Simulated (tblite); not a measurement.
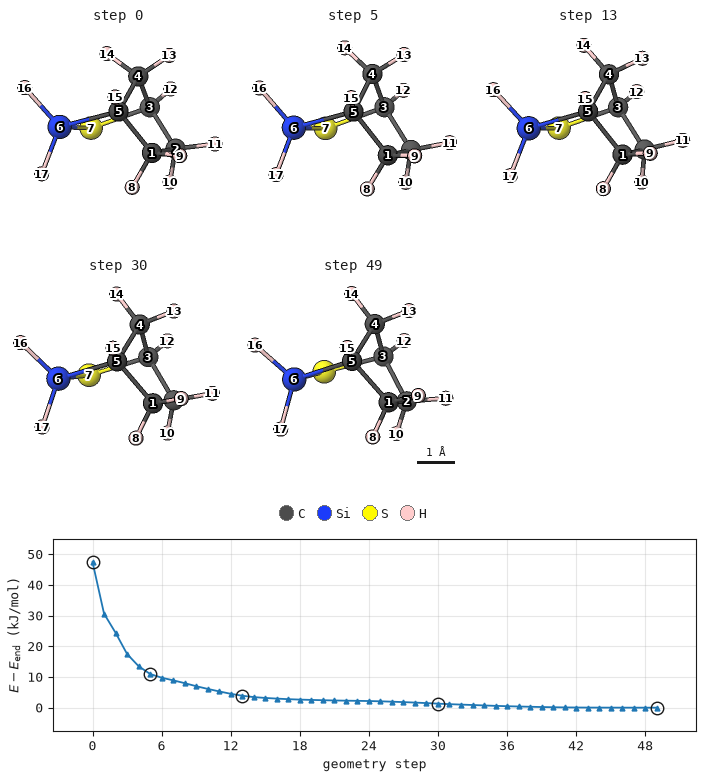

Frames of a relaxation of C₅H₁₀SSi, marked on the history of the run. Style: ball-and-stick. Shown at a tilt.

Level of theory: tblite, GFN2-xTB geometry optimisation, gas phase. 

What happens along the run?

Answer. The atom that moves furthest after the best rigid fit is H14 (0.40 Å). Largest moves by element: H 0.40 Å, S 0.20 Å, C 0.13 Å, Si 0.13 Å. Near-neighbour distances that change, for instance: C1–C5 1.486 → 1.535 Å, Si6–S7 2.170 → 2.143 Å, C2–H10 1.116 → 1.089 Å, C5–Si6 1.880 → 1.907 Å. Bond angles that change, for instance: C5–C4–H14 105.5° → 114.0°, C2–C1–H8 104.3° → 112.2°, C3–C4–H14 105.0° → 112.8°. Over 49 geometry steps the energy falls by 47.5 kJ/mol. From step 0 to 5: H14 moves most (0.18 Å), energy −36.5 kJ/mol. From step 5 to 13: H atoms move most (0.14 Å), energy −7.10 kJ/mol. From step 13 to 30: H9 moves most (0.14 Å), energy −2.58 kJ/mol. From step 30 to 49: H10 moves most (0.17 Å), energy −1.31 kJ/mol.

```json
{"step": "0", "E − E(0), kJ/mol": "0.00"}
{"step": "1", "E − E(0), kJ/mol": "-16.83"}
{"step": "2", "E − E(0), kJ/mol": "-23.03"}
{"step": "3", "E − E(0), kJ/mol": "-29.96"}
{"step": "4", "E − E(0), kJ/mol": "-33.93"}
{"step": "5", "E − E(0), kJ/mol": "-36.48"}
{"step": "6", "E − E(0), kJ/mol": "-37.69"}
{"step": "7", "E − E(0), kJ/mol": "-38.54"}
{"step": "8", "E − E(0), kJ/mol": "-39.47"}
{"step": "9", "E − E(0), kJ/mol": "-40.46"}
{"step": "10", "E − E(0), kJ/mol": "-41.34"}
{"step": "12", "E − E(0), kJ/mol": "-42.94"}
{"step": "14", "E − E(0), kJ/mol": "-44.01"}
{"step": "16", "E − E(0), kJ/mol": "-44.50"}
{"step": "18", "E − E(0), kJ/mol": "-44.83"}
{"step": "20", "E − E(0), kJ/mol": "-45.03"}
{"step": "22", "E − E(0), kJ/mol": "-45.18"}
{"step": "24", "E − E(0), kJ/mol": "-45.30"}
{"step": "26", "E − E(0), kJ/mol": "-45.51"}
{"step": "28", "E − E(0), kJ/mol": "-45.80"}
{"step": "31", "E − E(0), kJ/mol": "-46.32"}
{"step": "33", "E − E(0), kJ/mol": "-46.59"}
{"step": "35", "E − E(0), kJ/mol": "-46.87"}
{"step": "37", "E − E(0), kJ/mol": "-47.08"}
{"step": "39", "E − E(0), kJ/mol": "-47.25"}
{"step": "41", "E − E(0), kJ/mol": "-47.37"}
{"step": "43", "E − E(0), kJ/mol": "-47.43"}
{"step": "45", "E − E(0), kJ/mol": "-47.45"}
{"step": "47", "E − E(0), kJ/mol": "-47.46"}
{"step": "49", "E − E(0), kJ/mol": "-47.46"}
```

Run time: the GFN2-xTB geometry optimisation behind this (17 atoms in its input) took 0.6 s of wall time on one thread of Arm Neoverse N1, with a peak memory of 0.18 GiB. The host was shared with other jobs.
